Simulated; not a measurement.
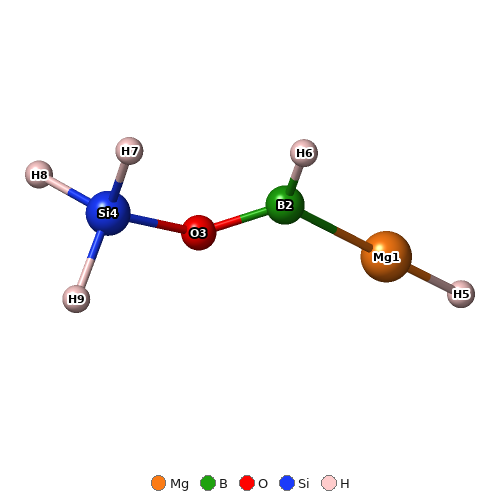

The system is BH₅MgOSi (SMILES [MgH][BH]O[SiH3]) with the probe Cl-; the picture shows it without the atoms that are moved over the map. 
- The probe is moved over a plane parallel to the molecule's main plane, 4.30 Å above it.
- First axis: x of the probe's Cl atom. Second axis: y of the probe's Cl atom.
- Nothing is relaxed (molecule and probe rigid).
- Grid: 13 × 7 points.
- Points are written as (first, second).
- Energies are in kJ/mol, from the lowest grid point.
- These are results of an electronic-structure code, RHF/def2-SVPD, not measurements.

Range: x of the probe's Cl atom from −5.34 to 5.34 Å; y of the probe's Cl atom from −2.67 to 2.67 Å.

### What will the energy surface look like?

The lowest grid point is at (1.78 Å, 0.00 Å). No other kind of well shows on this grid. The highest grid point, (5.34 Å, −2.67 Å), lies 37.5 kJ/mol above the lowest. Fitted over the points near the minimum, the curvatures are about 0.071 and 0.085 eV/Å² along the soft and the stiff direction.

| y of the probe's Cl atom ↓, x of the probe's Cl atom → | −5.34 | −4.45 | −3.56 | −2.67 | −1.78 | −0.89 | 0.00 | 0.89 | 1.78 | 2.67 | 3.56 | 4.45 | 5.34 |
| --- | --- | --- | --- | --- | --- | --- | --- | --- | --- | --- | --- | --- | --- |
| 2.67 | 29.0 | 27.6 | 26.1 | 24.5 | 22.9 | 21.3 | 19.3 | 17.2 | 15.5 | 15.5 | 18.1 | 22.6 | 27.6 |
| 1.78 | 27.7 | 25.9 | 23.8 | 21.6 | 19.3 | 16.9 | 14.1 | 10.9 | 8.5 | 8.9 | 13.1 | 20.1 | 27.1 |
| 0.89 | 26.8 | 24.7 | 22.6 | 20.1 | 17.1 | 14.1 | 10.3 | 5.8 | 2.5 | 3.2 | 9.5 | 19.0 | 27.9 |
| 0.00 | 26.5 | 24.6 | 23.0 | 21.0 | 17.8 | 14.2 | 9.7 | 4.1 | 0.0 | 1.2 | 9.1 | 20.4 | 30.2 |
| −0.89 | 26.9 | 25.2 | 24.1 | 22.7 | 20.0 | 16.6 | 12.0 | 6.4 | 2.6 | 4.4 | 12.8 | 23.9 | 33.2 |
| −1.78 | 27.8 | 26.3 | 25.1 | 24.0 | 22.2 | 19.5 | 15.9 | 11.5 | 8.9 | 11.2 | 18.7 | 28.2 | 35.8 |
| −2.67 | 29.0 | 27.7 | 26.6 | 25.6 | 24.4 | 22.7 | 20.1 | 17.4 | 16.3 | 18.7 | 24.6 | 31.7 | 37.5 |

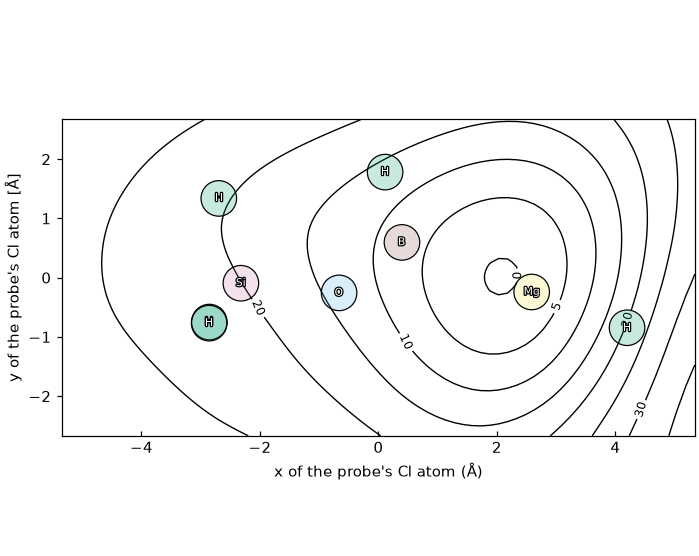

Drawn: contour lines labelled in kJ/mol, labelled circles for the molecule's atoms, projected on the plane. Between grid points the surface is interpolated.

Time for the 91 points that were run: 9.4 min on 1 thread of Intel(R) Xeon(R) Platinum 8488C (Sapphire Rapids), with other jobs on the host.
